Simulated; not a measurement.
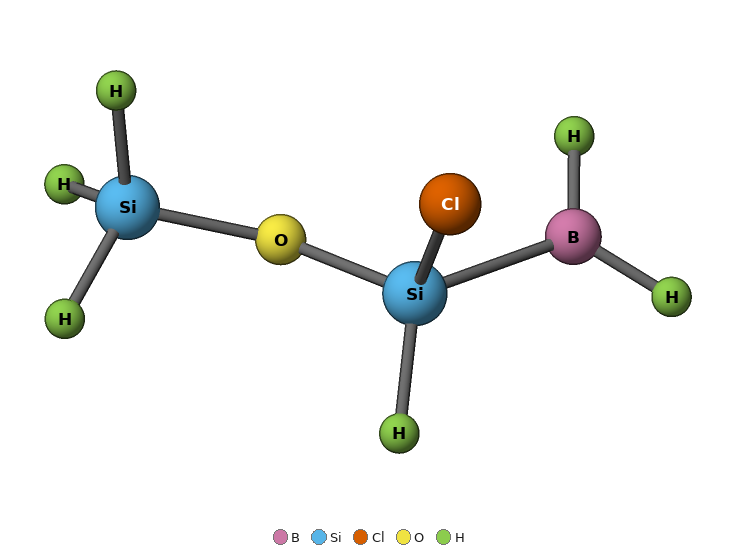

Sticks follow a distance rule. Harmonic vibrations computed with RKS PBE0-D4/def2-TZVP at a stationary point of the same level.

> How many imaginary frequencies does it have?

A minimum: no imaginary frequency, and the lowest mode lies at 26 cm⁻¹.

> How many vibrational modes are there, and where do they lie?

27 modes: 26, 45, 64, 102, 180, 232, 261, 499, 567, 656, 682, 725, 735, 760, 861, 905, 954, 955, 978, 1116, 1166, 2223, 2229, 2240, 2247, 2597, 2690 cm⁻¹.

Timing: the PBE0-D4/def2-TZVP vibrational analysis behind this (11 atoms in its input) took 2.5 min of wall time on 4 threads of Arm Neoverse V2. The host was shared, and the program was a development build.
